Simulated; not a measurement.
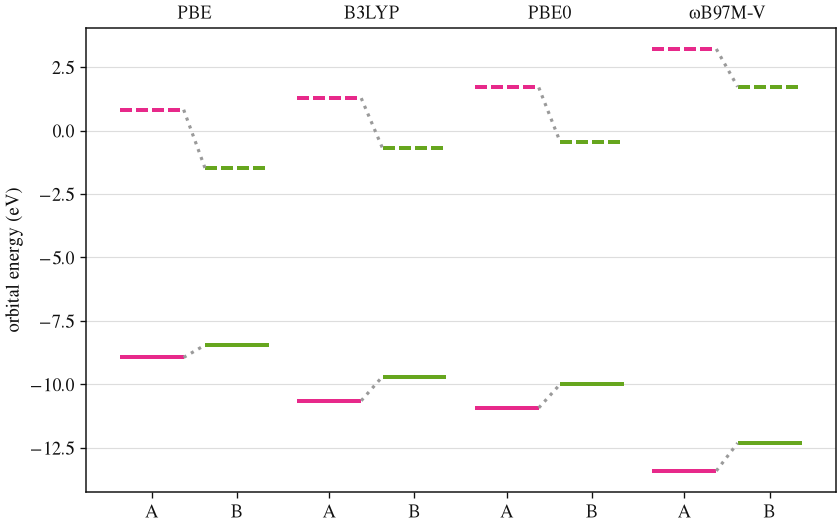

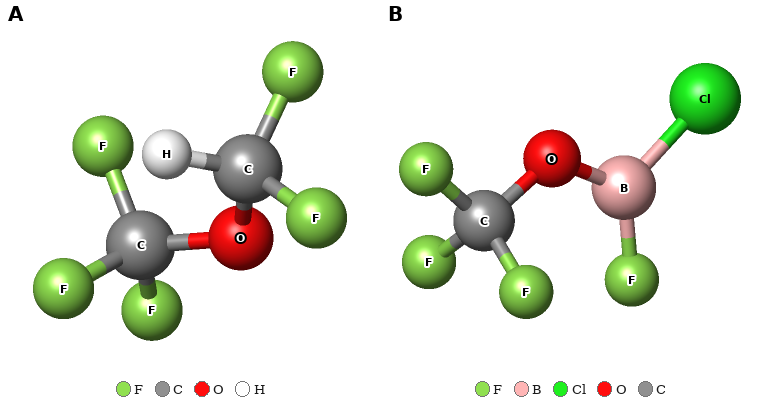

One change: A, C₂HF₅O (SMILES FC(F)OC(F)(F)F), becomes B, CBClF₄O (SMILES FB(Cl)OC(F)(F)F). CHF₂ (bound through C) on O is replaced by BClF (bound through B). HOMO (solid) and LUMO (dashed) computed in def2-TZVPP at PBE0-D4/def2-TZVP geometries, both minima by their frequencies, gas phase. Empty levels above zero depend strongly on the basis.

Question: What does the change do to HOMO and LUMO?

Answer: PBE: the HOMO rises by 0.49 eV, the LUMO falls by 2.29 eV, and the separation goes from 9.76 to 6.98 eV. B3LYP: the HOMO rises by 0.95 eV, the LUMO falls by 1.97 eV, and the separation goes from 11.92 to 9.00 eV. PBE0: the HOMO rises by 0.93 eV, the LUMO falls by 2.14 eV, and the separation goes from 12.62 to 9.56 eV. ωB97M-V: the HOMO rises by 1.10 eV, the LUMO falls by 1.49 eV, and the separation goes from 16.63 to 14.04 eV.

Question: Do the functionals agree on the effect?

Answer: They agree on the direction for both levels; the HOMO shift lies between 0.49 and 1.10 eV and the LUMO shift between −2.29 and −1.49 eV, while the separations themselves differ by up to 7.1 eV between functionals.

Known limits of this run: one conformer of each flexible molecule.
